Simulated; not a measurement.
# Layer-resolved density of states of P/Ru(0001)

The density of states of P/Ru(0001), projected onto the atoms of each layer (PBE, 6 × 6 k-points in the plane). Symbols along the top name the layers, the dashed line is the Fermi level. The brightest or darkest 1 % of values share one colour.

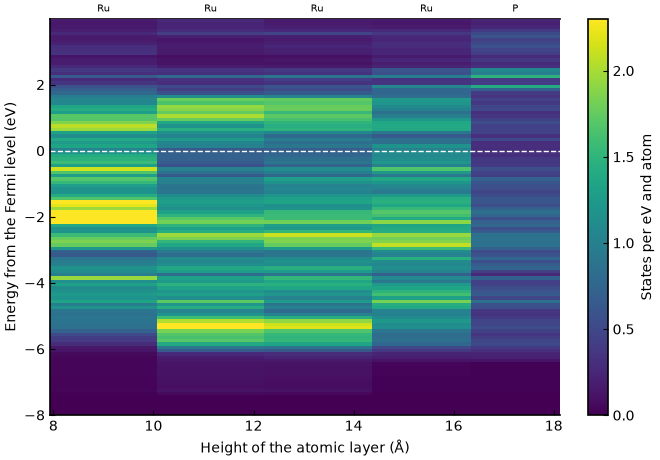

Within 1 eV of the Fermi level the Ru layer at 9.0 Å has the most states, 1.51 per eV and atom, and the P layer at 17.2 Å the fewest, 0.43. There is one P atom to 12.6 Å² of surface. P sits on the upper face alone, in fcc hollows; whether it would rather sit elsewhere isn't told here. The lower face is bare.

Values given without a source come from calculations.

The run (relaxation of atoms and DOS, PBE, PRu8, 18 atoms, k-mesh 6×6×1, cutoff 420 eV) took 3.9 min on 4 threads of Arm Neoverse V1, shared host.
